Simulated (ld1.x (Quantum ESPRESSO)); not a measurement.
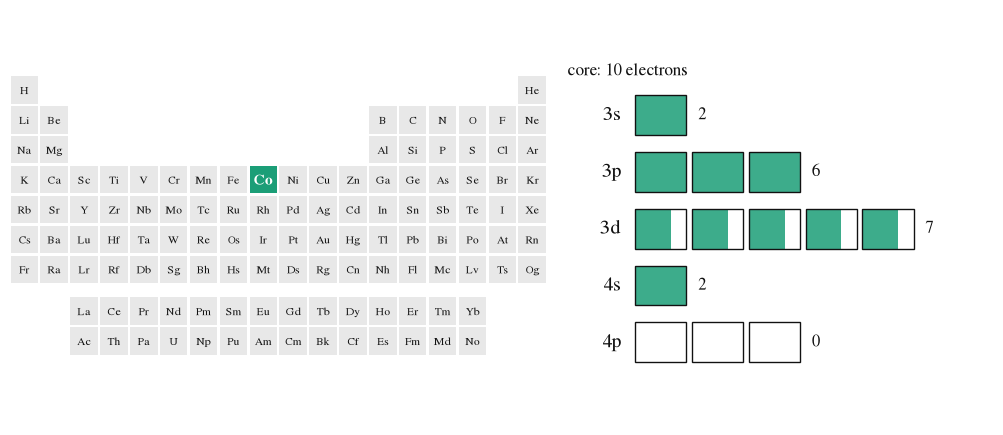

Left, the place of cobalt in the periodic table; right, the valence shells of the reference configuration: a box for each of the 2l + 1 orbitals, shaded by the share of the shell that is filled, with the electron count at the right.

Co: pseudopotential generation (part 1 of 2)

- system: cobalt (Co, Z = 27), core [Ne], reference valence 3s2 3p6 3d7 4s2 4p0, valence charge 17.
- method: ultrasoft potential, LDA (PZ), scalar-relativistic, made with ld1.x (Quantum ESPRESSO) 7.5

## Input
```
 &input
   title='Co', zed=27., rel=1, dft='PZ', iswitch=3,
   config='[Ar] 3d7 4s2 4p0',
   nld=3, rlderiv=1.35, eminld=-9.0, emaxld=5.0, deld=0.04
 /
 &inputp
   pseudotype=3, tm=.true., lloc=-2, rcloc=1.00,
   nlcc=.true., new_core_ps=.true., rcore=0.90,
   file_pseudopw='Co.UPF', file_wfcaegen='ae.wfc', file_wfcncgen='nc.wfc', file_beta='beta', file_chi='chi', file_wfcusgen='us.wfc'
 /
6
3S  1  0   2.00   0.00  1.05  1.25  0.0
4S  2  0   2.00   0.00  1.05  1.25  0.0
3P  2  1   6.00   0.00  1.15  1.20  0.0
4P  3  1   0.00   0.00  1.15  1.20  0.0
3D  3  2   7.00   0.00  0.75  1.00  0.0
3D  3  2   0.00   0.05  0.75  1.00  0.0
 &test
   configts(1)='3s2 3p6 3d7 4s2 4p0'
 /
```

## Input of the test run
```
 &input
   title='Co', zed=27., rel=1, dft='PZ', iswitch=2,
   config='[Ar] 3d7 4s2 4p0'
 /
 &test
   file_pseudo='Co.UPF', nconf=10,
   configts(1)='3s2 3p6 3d7 4s2 4p0',
   configts(2)='3s2 3p6 3d7 4s1 4p0',
   configts(3)='3s2 3p6 3d7 4s0 4p0',
   configts(4)='3s2 3p6 3d6 4s0 4p0',
   configts(5)='3s2 3p6 3d7 4s1 4p1',
   configts(6)='3s2 3p6 3d7 4s0 4p1',
   configts(7)='3s2 3p6 3d8 4s1 4p0',
   configts(8)='3s2 3p6 3d8 4s0 4p0',
   configts(9)='3s2 3p6 3d7 4s2 4p0', lsdts(9)=1,
   configts(10)='3s2 3p6 3d7 4s1 4p0', lsdts(10)=1
 /
```

Hardware: 1 CPU thread, shared host.

Launched with:
```bash
ld1.x < Co.in > Co.out
```

## Output
```
     Program LD1 v.7.5
     --------------------------- All-electron run ----------------------------

     Co
     scalar relativistic calculation

     atomic number is 27.00
     dft =PZ   lsd =0 sic =0 latt =0  beta=0.20 tr2=1.0E-14
     Exchange-correlation= PZ
                           (   1   1   0   0   0   0   0)
     mesh =1193 r(mesh) =  99.89935 a.u. xmin = -7.00 dx = 0.01250
     1 Ry =  13.60569312 eV, c = 137.03599908

     n l     nl                  e(Ry)          e(Ha)          e(eV)
     1 0     1S 1( 2.00)      -556.8808      -278.4404     -7576.7497
     2 0     2S 1( 2.00)       -65.9353       -32.9676      -897.0949
     2 1     2P 1( 6.00)       -56.5540       -28.2770      -769.4561
     3 0     3S 1( 2.00)        -7.4873        -3.7436      -101.8698
     3 1     3P 1( 6.00)        -4.8151        -2.4075       -65.5123
     3 2     3D 1( 7.00)        -0.6217        -0.3109        -8.4589
     4 0     4S 1( 2.00)        -0.4175        -0.2087        -5.6803
     4 1     4P 1( 0.00)        -0.1022        -0.0511        -1.3908

     final scf error:  4.4E-15 reached in  25 iterations

     Etot =   -2781.547307 Ry,   -1390.773653 Ha,  -37844.879062 eV

     Ekin =    2816.209536 Ry,    1408.104768 Ha,   38316.482721 eV
     Encl =   -6668.364810 Ry,   -3334.182405 Ha,  -90727.725233 eV
     Eh   =    1184.397073 Ry,     592.198537 Ha,   16114.543115 eV
     Exc  =    -113.789107 Ry,     -56.894553 Ha,   -1548.179664 eV

     normalization and overlap integrals

     s(1S/1S) =  1.000000  <r> =   0.0563  <r2> =    0.0043  r(max) =   0.0370
     s(2S/2S) =  1.000000  <r> =   0.2560  <r2> =    0.0774  r(max) =   0.2131
     s(2P/2P) =  1.000000  <r> =   0.2252  <r2> =    0.0623  r(max) =   0.1723
     s(3S/3S) =  1.000000  <r> =   0.7752  <r2> =    0.6947  r(max) =   0.6731
     s(3P/3P) =  1.000000  <r> =   0.8170  <r2> =    0.7891  r(max) =   0.6816
     s(3D/3D) =  1.000000  <r> =   1.0712  <r2> =    1.5565  r(max) =   0.6648
     s(4S/4S) =  1.000000  <r> =   2.8687  <r2> =    9.6029  r(max) =   2.2914
     s(4P/4P) =  1.000000  <r> =   4.2636  <r2> =   21.9500  r(max) =   3.2113

     ------------------------ End of All-electron run ------------------------

     --------------------- Generating US pseudopotential ---------------------

      Generating local potential from pseudized AE potential:
      Matching radius rcloc =   1.0000
      Enforcing V''(0)=0 (lloc=-2)

      Local pseudo, rcloc= 1.004 Estimated cut-off energy=    31.29 Ry

      Computing core charge for nlcc:

       r > 0.91 : true rho core
      Core charge pseudized with two Bessel functions
      Integrated core pseudo-charge :   0.11

      Wfc   3S  rcut= 1.056  Using Troullier-Martins method
      Wfc-us  3S rcutus= 1.258  Estimated cut-off energy=    34.03 Ry

      Wfc   4S  rcut= 1.056  Using Troullier-Martins method
      Wfc-us  4S rcutus= 1.258  Estimated cut-off energy=    69.12 Ry

      Wfc   3P  rcut= 1.138  Using Troullier-Martins method
      Wfc-us  3P rcutus= 1.196  Estimated cut-off energy=    57.76 Ry

      Wfc   4P  rcut= 1.138  Using Troullier-Martins method
      Wfc-us  4P rcutus= 1.196  Estimated cut-off energy=   102.15 Ry

      Wfc   3D  rcut= 0.744  Using Troullier-Martins method
      Wfc-us  3D rcutus= 1.004  Estimated cut-off energy=   112.73 Ry

      Wfc   3D  rcut= 0.744  Using Troullier-Martins method
      Wfc-us  3D rcutus= 1.004  Estimated cut-off energy=   115.40 Ry

     ------------------- End of pseudopotential generation -------------------

     --------------------------- All-electron run ----------------------------

     Co
     scalar relativistic calculation

     atomic number is 27.00
     dft =PZ   lsd =0 sic =0 latt =0  beta=0.20 tr2=1.0E-14
     Exchange-correlation= PZ
                           (   1   1   0   0   0   0   0)
     mesh =1193 r(mesh) =  99.89935 a.u. xmin = -7.00 dx = 0.01250
     1 Ry =  13.60569312 eV, c = 137.03599908

     n l     nl                  e(Ry)          e(Ha)          e(eV)
     1 0     1S 1( 2.00)      -556.8808      -278.4404     -7576.7497
     2 0     2S 1( 2.00)       -65.9353       -32.9676      -897.0949
     2 1     2P 1( 6.00)       -56.5540       -28.2770      -769.4561
     3 0     3S 1( 2.00)        -7.4873        -3.7436      -101.8698
     3 1     3P 1( 6.00)        -4.8151        -2.4075       -65.5123
     3 2     3D 1( 7.00)        -0.6217        -0.3109        -8.4589
     4 0     4S 1( 2.00)        -0.4175        -0.2087        -5.6803
     4 1     4P 1( 0.00)        -0.1022        -0.0511        -1.3908

     final scf error:  4.4E-15 reached in  25 iterations

     Etot =   -2781.547307 Ry,   -1390.773653 Ha,  -37844.879062 eV

     Ekin =    2816.209536 Ry,    1408.104768 Ha,   38316.482721 eV
     Encl =   -6668.364810 Ry,   -3334.182405 Ha,  -90727.725233 eV
     Eh   =    1184.397073 Ry,     592.198537 Ha,   16114.543115 eV
     Exc  =    -113.789107 Ry,     -56.894553 Ha,   -1548.179664 eV

     normalization and overlap integrals

     s(1S/1S) =  1.000000  <r> =   0.0563  <r2> =    0.0043  r(max) =   0.0370
     s(2S/2S) =  1.000000  <r> =   0.2560  <r2> =    0.0774  r(max) =   0.2131
     s(2P/2P) =  1.000000  <r> =   0.2252  <r2> =    0.0623  r(max) =   0.1723
     s(3S/3S) =  1.000000  <r> =   0.7752  <r2> =    0.6947  r(max) =   0.6731
     s(3P/3P) =  1.000000  <r> =   0.8170  <r2> =    0.7891  r(max) =   0.6816
     s(3D/3D) =  1.000000  <r> =   1.0712  <r2> =    1.5565  r(max) =   0.6648
     s(4S/4S) =  1.000000  <r> =   2.8687  <r2> =    9.6029  r(max) =   2.2914
     s(4P/4P) =  1.000000  <r> =   4.2636  <r2> =   21.9500  r(max) =   3.2113

     ------------------------ End of All-electron run ------------------------

     Computing logarithmic derivative in   1.34707
     Computing logarithmic derivative in   1.34707
     Computing the partial wave expansion
     R is outside the sphere for l=    0 j= 0.00
     R is outside the sphere for l=    0 j= 0.00
     R is outside the sphere for l=    1 j= 0.00
     R is outside the sphere for l=    1 j= 0.00
     R is outside the sphere for l=    2 j= 0.00
     R is outside the sphere for l=    2 j= 0.00

     ---------------------- Testing the pseudopotential ----------------------

     Co
     scalar relativistic calculation

     atomic number is 27.00   valence charge is 17.00
     dft =PZ   lsd =0 sic =0 latt =0  beta=0.20 tr2=1.0E-14
     mesh =1193 r(mesh) =  99.89935 xmin = -7.00 dx = 0.01250

     n l     nl             e AE (Ry)        e PS (Ry)    De AE-PS (Ry)
     1 0     3S   1( 2.00)       -7.48729       -7.62706        0.13976  !
     2 1     3P   1( 6.00)       -4.81507       -4.95385        0.13878  !
     3 2     3D   1( 7.00)       -0.62172       -0.75590        0.13418  !
     2 0     4S   1( 2.00)       -0.41749       -0.35335       -0.06414  !
     3 1     4P   1( 0.00)       -0.10222       -0.11125        0.00902  !

     eps = 5.0E-15  iter = 24

     Etot =   -2781.547307 Ry,   -1390.773653 Ha,  -37844.879062 eV
     Etotps =  -291.092637 Ry,    -145.546318 Ha,   -3960.517087 eV

     Ekin =     119.526246 Ry,      59.763123 Ha,    1626.237427 eV
     Encl =    -617.215541 Ry,    -308.607771 Ha,   -8397.645247 eV
     Ehrt =     248.896628 Ry,     124.448314 Ha,    3386.411133 eV
     Ecxc =     -28.897051 Ry,     -14.448525 Ha,    -393.164405 eV
     (Ecc =      -0.079446 Ry,      -0.039723 Ha,      -1.080919 eV)
     Epseu=     -13.402919 Ry,      -6.701459 Ha,    -182.355996 eV

     ---------------------- End of pseudopotential test ----------------------
```

## Output of the test run (extracts)
```
     ---------------------- Testing the pseudopotential ----------------------

     Co
     scalar relativistic calculation

     atomic number is 27.00   valence charge is 17.00
     dft =PZ   lsd =0 sic =0 latt =0  beta=0.20 tr2=1.0E-14
     mesh =1193 r(mesh) =  99.89935 xmin = -7.00 dx = 0.01250

     n l     nl             e AE (Ry)        e PS (Ry)    De AE-PS (Ry)
     1 0     3S   1( 2.00)       -7.48729       -7.62706        0.13976  !
     2 1     3P   1( 6.00)       -4.81507       -4.95385        0.13878  !
     3 2     3D   1( 7.00)       -0.62172       -0.75590        0.13418  !
     2 0     4S   1( 2.00)       -0.41749       -0.35335       -0.06414  !
     3 1     4P   1( 0.00)       -0.10222       -0.11125        0.00902  !

     eps = 5.0E-15  iter = 24

     Etot =   -2781.547307 Ry,   -1390.773653 Ha,  -37844.879062 eV
     Etotps =  -291.092637 Ry,    -145.546318 Ha,   -3960.517087 eV

     Ekin =     119.526246 Ry,      59.763123 Ha,    1626.237427 eV
     Encl =    -617.215541 Ry,    -308.607771 Ha,   -8397.645247 eV
     Ehrt =     248.896628 Ry,     124.448314 Ha,    3386.411133 eV
     Ecxc =     -28.897051 Ry,     -14.448525 Ha,    -393.164405 eV
     (Ecc =      -0.079446 Ry,      -0.039723 Ha,      -1.080919 eV)
     Epseu=     -13.402919 Ry,      -6.701459 Ha,    -182.355996 eV

     ---------------------- End of pseudopotential test ----------------------

     ---------------------- Testing the pseudopotential ----------------------

     Co
     scalar relativistic calculation

     atomic number is 27.00   valence charge is 17.00
     dft =PZ   lsd =0 sic =0 latt =0  beta=0.20 tr2=1.0E-14
     mesh =1193 r(mesh) =  99.89935 xmin = -7.00 dx = 0.01250

     n l     nl             e AE (Ry)        e PS (Ry)    De AE-PS (Ry)
     1 0     3S   1( 2.00)       -8.14148       -8.21735        0.07587  !
     2 1     3P   1( 6.00)       -5.46999       -5.54416        0.07417  !
     3 2     3D   1( 7.00)       -1.27044       -1.34286        0.07242  !
     2 0     4S   1( 1.00)       -0.96136       -0.82618       -0.13518  !
     3 1     4P   1( 0.00)       -0.56452       -0.52276       -0.04177  !

     eps = 7.7E-15  iter = 22

     Etot =   -2780.864088 Ry,   -1390.432044 Ha,  -37835.583398 eV
     Etotps =  -290.507859 Ry,    -145.253930 Ha,   -3952.560780 eV
     dEtot_ae =       0.683219 Ry
     dEtot_ps =       0.584778 Ry,   Delta E=       0.098441 Ry

     Ekin =     118.978197 Ry,      59.489098 Ha,    1618.780834 eV
     Encl =    -607.251845 Ry,    -303.625922 Ha,   -8262.082247 eV
     Ehrt =     239.258936 Ry,     119.629468 Ha,    3255.283656 eV
     Ecxc =     -28.553049 Ry,     -14.276524 Ha,    -388.484018 eV
     (Ecc =      -0.079446 Ry,      -0.039723 Ha,      -1.080919 eV)
     Epseu=     -12.940098 Ry,      -6.470049 Ha,    -176.059005 eV

     ---------------------- End of pseudopotential test ----------------------

     ---------------------- Testing the pseudopotential ----------------------

     Co
     scalar relativistic calculation

     atomic number is 27.00   valence charge is 17.00
     dft =PZ   lsd =0 sic =0 latt =0  beta=0.20 tr2=1.0E-14
     mesh =1193 r(mesh) =  99.89935 xmin = -7.00 dx = 0.01250

     n l     nl             e AE (Ry)        e PS (Ry)    De AE-PS (Ry)
     1 0     3S   1( 2.00)       -8.89567       -8.89820        0.00253
     2 1     3P   1( 6.00)       -6.22460       -6.22512        0.00052
     3 2     3D   1( 7.00)       -2.01329       -2.01677        0.00348
     2 0     4S   1( 0.00)       -1.55191       -1.31231       -0.23960  !
     3 1     4P   1( 0.00)       -1.08071       -0.95507       -0.12564  !

     eps = 9.5E-15  iter = 19

     Etot =   -2779.608381 Ry,   -1389.804191 Ha,  -37818.498637 eV
     Etotps =  -289.432649 Ry,    -144.716324 Ha,   -3937.931797 eV
     dEtot_ae =       1.938925 Ry
     dEtot_ps =       1.659988 Ry,   Delta E=       0.278937 Ry

     Ekin =     118.154348 Ry,      59.077174 Ha,    1607.571795 eV
     Encl =    -595.766353 Ry,    -297.883176 Ha,   -8105.814171 eV
     Ehrt =     228.752116 Ry,     114.376058 Ha,    3112.331085 eV
     Ecxc =     -28.233146 Ry,     -14.116573 Ha,    -384.131524 eV
     (Ecc =      -0.079446 Ry,      -0.039723 Ha,      -1.080919 eV)
     Epseu=     -12.339613 Ry,      -6.169806 Ha,    -167.888982 eV

     ---------------------- End of pseudopotential test ----------------------

     ---------------------- Testing the pseudopotential ----------------------

     Co
     scalar relativistic calculation

     atomic number is 27.00   valence charge is 17.00
     dft =PZ   lsd =0 sic =0 latt =0  beta=0.20 tr2=1.0E-14
     mesh =1193 r(mesh) =  99.89935 xmin = -7.00 dx = 0.01250

     n l     nl             e AE (Ry)        e PS (Ry)    De AE-PS (Ry)
     1 0     3S   1( 2.00)      -10.30898      -10.31476        0.00578  !
     2 1     3P   1( 6.00)       -7.62118       -7.62372        0.00254
     3 2     3D   1( 6.00)       -3.34237       -3.34666        0.00429
     2 0     4S   1( 0.00)       -2.38572       -2.06698       -0.31874  !
     3 1     4P   1( 0.00)       -1.81850       -1.61825       -0.20025  !

     eps = 3.9E-15  iter = 23

     Etot =   -2776.948577 Ry,   -1388.474288 Ha,  -37782.310154 eV
     Etotps =  -286.768559 Ry,    -143.384279 Ha,   -3901.685007 eV
     dEtot_ae =       4.598730 Ry
     dEtot_ps =       4.324078 Ry,   Delta E=       0.274652 Ry

     Ekin =     111.181686 Ry,      55.590843 Ha,    1512.703902 eV
     Encl =    -570.656888 Ry,    -285.328444 Ha,   -7764.182494 eV
     Ehrt =     208.492625 Ry,     104.246312 Ha,    2836.686672 eV
     Ecxc =     -26.931686 Ry,     -13.465843 Ha,    -366.424256 eV
     (Ecc =      -0.079446 Ry,      -0.039723 Ha,      -1.080919 eV)
     Epseu=      -8.854296 Ry,      -4.427148 Ha,    -120.468831 eV

     ---------------------- End of pseudopotential test ----------------------

     ---------------------- Testing the pseudopotential ----------------------

     Co
     scalar relativistic calculation

     atomic number is 27.00   valence charge is 17.00
     dft =PZ   lsd =0 sic =0 latt =0  beta=0.20 tr2=1.0E-14
     mesh =1193 r(mesh) =  99.89935 xmin = -7.00 dx = 0.01250

     n l     nl             e AE (Ry)        e PS (Ry)    De AE-PS (Ry)
     1 0     3S   1( 2.00)       -7.62261       -7.74150        0.11889  !
     2 1     3P   1( 6.00)       -4.95061       -5.06801        0.11741  !
     3 2     3D   1( 7.00)       -0.75319       -0.86767        0.11448  !
     2 0     4S   1( 1.00)       -0.50259       -0.41673       -0.08586  !
     3 1     4P   1( 1.00)       -0.16612       -0.16184       -0.00429

     eps = 6.9E-15  iter = 24

     Etot =   -2781.221798 Ry,   -1390.610899 Ha,  -37840.450296 eV
     Etotps =  -290.844280 Ry,    -145.422140 Ha,   -3957.138023 eV
     dEtot_ae =       0.325508 Ry
     dEtot_ps =       0.248357 Ry,   Delta E=       0.077152 Ry

     Ekin =     119.116669 Ry,      59.558334 Ha,    1620.664843 eV
     Encl =    -615.313937 Ry,    -307.656968 Ha,   -8371.772595 eV
     Ehrt =     247.055556 Ry,     123.527778 Ha,    3361.362073 eV
     Ecxc =     -28.813731 Ry,     -14.406865 Ha,    -392.030782 eV
     (Ecc =      -0.079446 Ry,      -0.039723 Ha,      -1.080919 eV)
     Epseu=     -12.888837 Ry,      -6.444419 Ha,    -175.361562 eV

     ---------------------- End of pseudopotential test ----------------------

     ---------------------- Testing the pseudopotential ----------------------

     Co
     scalar relativistic calculation

     atomic number is 27.00   valence charge is 17.00
     dft =PZ   lsd =0 sic =0 latt =0  beta=0.20 tr2=1.0E-14
     mesh =1193 r(mesh) =  99.89935 xmin = -7.00 dx = 0.01250

     n l     nl             e AE (Ry)        e PS (Ry)    De AE-PS (Ry)
     1 0     3S   1( 2.00)       -8.25552       -8.31778        0.06226  !
     2 1     3P   1( 6.00)       -5.58395       -5.64417        0.06022  !
     3 2     3D   1( 7.00)       -1.37958       -1.43972        0.06014  !
     2 0     4S   1( 0.00)       -1.03018       -0.87499       -0.15519  !
     3 1     4P   1( 1.00)       -0.62456       -0.57066       -0.05390  !

     eps = 9.0E-15  iter = 16

     Etot =   -2780.463349 Ry,   -1390.231675 Ha,  -37830.131070 eV
     Etotps =  -290.203818 Ry,    -145.101909 Ha,   -3948.424095 eV
     dEtot_ae =       1.083957 Ry
     dEtot_ps =       0.888819 Ry,   Delta E=       0.195139 Ry

     Ekin =     118.468008 Ry,      59.234004 Ha,    1611.839368 eV
     Encl =    -605.580453 Ry,    -302.790226 Ha,   -8239.341802 eV
     Ehrt =     237.712774 Ry,     118.856387 Ha,    3234.247049 eV
     Ecxc =     -28.487478 Ry,     -14.243739 Ha,    -387.591890 eV
     (Ecc =      -0.079446 Ry,      -0.039723 Ha,      -1.080919 eV)
     Epseu=     -12.316669 Ry,      -6.158335 Ha,    -167.576820 eV

     ---------------------- End of pseudopotential test ----------------------

     ---------------------- Testing the pseudopotential ----------------------

     Co
     scalar relativistic calculation

     atomic number is 27.00   valence charge is 17.00
     dft =PZ   lsd =0 sic =0 latt =0  beta=0.20 tr2=1.0E-14
     mesh =1193 r(mesh) =  99.89935 xmin = -7.00 dx = 0.01250

     n l     nl             e AE (Ry)        e PS (Ry)    De AE-PS (Ry)
     1 0     3S   1( 2.00)       -7.13656       -7.19719        0.06063  !
     2 1     3P   1( 6.00)       -4.47375       -4.53367        0.05992  !
     3 2     3D   1( 8.00)       -0.33070       -0.39165        0.06094  !
     2 0     4S   1( 1.00)       -0.33867       -0.26379       -0.07488  !
     3 1     4P   1( 0.00)       -0.06649       -0.06812        0.00162

     eps = 5.6E-15  iter = 18

     Etot =   -2781.638337 Ry,   -1390.819168 Ha,  -37846.117589 eV
     Etotps =  -291.348776 Ry,    -145.674388 Ha,   -3964.002040 eV
     dEtot_ae =      -0.091030 Ry
     dEtot_ps =      -0.256139 Ry,   Delta E=       0.165109 Ry

     Ekin =     122.197934 Ry,      61.098967 Ha,    1662.587589 eV
     Encl =    -625.088572 Ry,    -312.544286 Ha,   -8504.763291 eV
     Ehrt =     255.308383 Ry,     127.654192 Ha,    3473.647517 eV
     Ecxc =     -29.439300 Ry,     -14.719650 Ha,    -400.542079 eV
     (Ecc =      -0.079446 Ry,      -0.039723 Ha,      -1.080919 eV)
     Epseu=     -14.327221 Ry,      -7.163611 Ha,    -194.931776 eV

     ---------------------- End of pseudopotential test ----------------------
```

(Continued in part 2.) Outcome of the run: generated; the Bessel test doesn't meet the 3s level; the pseudo-atom misses its reference levels by up to 1.90 eV (3s).

Cost: the calculation behind this took 2 s of wall time on one thread (processor not recorded).
